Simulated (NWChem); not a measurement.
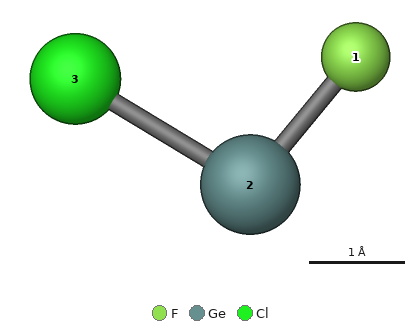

Fig. 1: The input geometry (ball-and-stick view, seen on its broad side; atoms are numbered from 1 in the order of the input). Sticks mark near contacts. Bond lengths as drawn: Cl–Ge 2.18 Å and F–Ge 1.75 Å.

# Single-point calculation of GeClF

The run: single-point calculation of GeClF, multiplicity 3, SMILES [F][Ge][Cl]. Method and program: HF/STO-3G, UHF (NWChem 7.3.0).

The geometry is that of the parent species in another charge or spin state. The geometry comes from this level: PBE0-D4/def2-TZVP.

Input file:
```python
from ase.io import read
from ase.calculators.nwchem import NWChem

molecule = read('mymol.xyz')

calc = NWChem(
    label='mymol',
    theory='scf',
    memory='2200 mb',
    basis='STO-3G',
    basispar='spherical bse',
    scf={'nopen': '2', 'uhf': None, 'thresh': '1e-08', 'maxiter': '80'},
    task='energy',
)
molecule.calc = calc

print(f"energy = {molecule.get_potential_energy():.6f} eV")
```

File mymol.xyz:
```
3

F      0.110400     1.418700     0.206200
Ge    -0.762800     0.035600    -0.410300
Cl     0.641600    -1.519100     0.191000
```

File mymol.nwi:
```
title "mymol"

permanent_dir mymol

scratch_dir mymol

start mymol

geometry units angstrom nocenter noautosym noautoz
  F  1.1040000000000000e-01 1.4187000000000001e+00 2.0619999999999999e-01
  Ge -7.6280000000000003e-01 3.5600000000000000e-02 -4.1030000000000000e-01
  Cl 6.4159999999999995e-01 -1.5190999999999999e+00 1.9100000000000000e-01
end

memory 2200 mb

basis spherical bse noprint
   * library STO-3G
end

scf
  nopen 2
  uhf
  thresh 1e-08
  maxiter 80
end

task scf energy
```

Hardware: 1 thread of Intel Xeon @ 2.50GHz (Skylake/Cascade Lake), 32 GiB of memory available, shared host.

Launched with:
```bash
export ASE_NWCHEM_COMMAND="nwchem PREFIX.nwi > PREFIX.nwo"
python run.py
```

The program's output:
```
energy = -70867.581712 eV
```

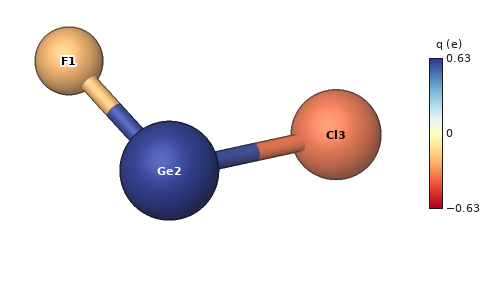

Fig. 2: Mulliken charges, as the colour of each atom (ball-and-stick view, seen at an oblique angle; atoms are numbered from 1 in the order of the input; Mulliken charges depend strongly on the basis). By element: F −0.23, Ge +0.60 and Cl −0.37 e.

Results in brief:

```json
{"quantity": "outcome", "value": "converged"}
{"quantity": "total energy", "value": "−2604.335613 hartree"}
{"quantity": "basis functions", "value": "32"}
{"quantity": "⟨S²⟩", "value": "2.010"}
{"quantity": "dipole moment", "value": "3.85 D"}
{"quantity": "wall time", "value": "4.8 s"}
{"quantity": "peak memory", "value": "0.098 GiB"}
```
